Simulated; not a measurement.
Single-point calculation of Ti2F2

System: Ti2F2, multiplicity 3.
Method: UKS PBE with 10 % exact exchange/def2-TZVP.

The geometry comes from this level: r2SCAN-D4/def2-SVP.

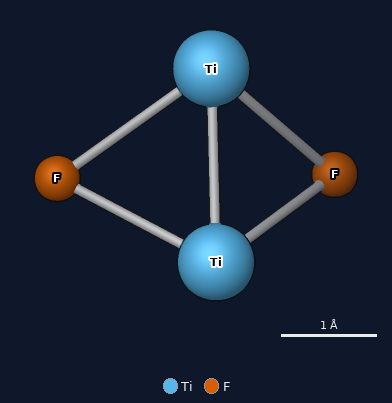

**Figure 1.** The structure as given in the input (ball-and-stick view, seen at a tilt). Sticks mark near contacts. Bond lengths as drawn: F–Ti 1.95 to 2.03 Å and Ti–Ti 2.04 Å.

## Input file
```yaml
crystal:
  periodic: [false, false, false]
  atoms:
    - {symbol: Ti, position_ang: [1.011337, -0.247708, 0.456324]}
    - {symbol: Ti, position_ang: [-0.400333, 0.067184, -0.984399]}
    - {symbol: F, position_ang: [-0.685840, -1.359923, 0.319722]}
    - {symbol: F, position_ang: [0.074838, 1.540447, 0.208344]}
basis:
  gaussian: {orbitals: def2-TZVP, initial_orbitals: start.molden}
magnetization: {spin_polarized: true, initial_magnetization: 2}
hamiltonian: {xc: {text: "exchange = 0.90*pbe_x + 0.10*exact_x\ncorrelation = pbe_c"}}
scf: {omitted_lower_state_checks: [starts]}
output: {orbitals: {seedname: orbitals}}
```

Launched with:
```bash
dft run in.yaml --threads 4 --pin off --events-out ev --progress --plain --max-ram 3916MiB
```

## The program's output
```
Functional definition: unnamed
  exchange = 0.90*pbe_x + 0.10*exact_x
  correlation = pbe_c
these checks for a lower state are left out or cut short: starts
1208 factors; their error is unknown
mean field evaluation 1: about -51650.0304 eV, gradient 4.9e0 eV
mean field evaluation 2: about -51650.1940 eV, gradient 4.4e-1 eV
mean field evaluation 4: about -51650.2403 eV, gradient 7.8e-2 eV
mean field evaluation 8: about -51650.3465 eV, gradient 7.1e-4 eV
mean field -51650.34650121 eV, -1898.1152240572 hartree, gradient 1.2e-5 eV, S^2 2.028880; 0 other end points of the search recorded, 0 dependent functions left out
reference -51650.34654113 eV, -1898.1152255244 hartree; 32, 30 occupied and 120, 122 virtual orbitals, 1208 factors
Total energy: -51650.34654113 eV, -1898.1152255244 hartree
Checks for a lower state left out: starts
```

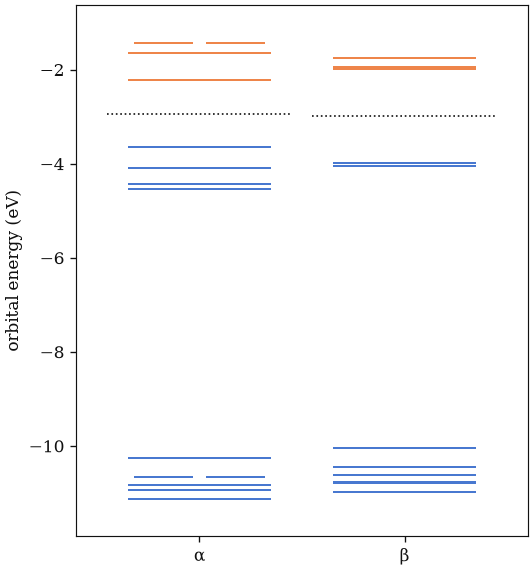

**Figure 2.** Orbital energies near the frontier for α and β spins; the dotted line parts filled from empty levels, and levels within 0.02 eV of each other stand side by side. α: highest filled −3.65 eV, lowest empty −2.21 eV, 1.44 eV apart; β: highest filled −3.98 eV, lowest empty −1.98 eV, 2.00 eV apart.

## Summary

| quantity | value |
| --- | --- |
| outcome | converged |
| total energy | −51650.3465 eV |
| ⟨S²⟩ | 2.029 |
| SCF solution under orbital rotations | stable |
| HOMO (either spin) | −3.65 eV |
| LUMO (either spin) | −2.21 eV |
| hardware | 4 threads of Arm Neoverse V1, 23 GiB of memory available, shared host |
| wall time | 12 s (CPU time 45 s) |
| peak memory | 0.76 GiB |
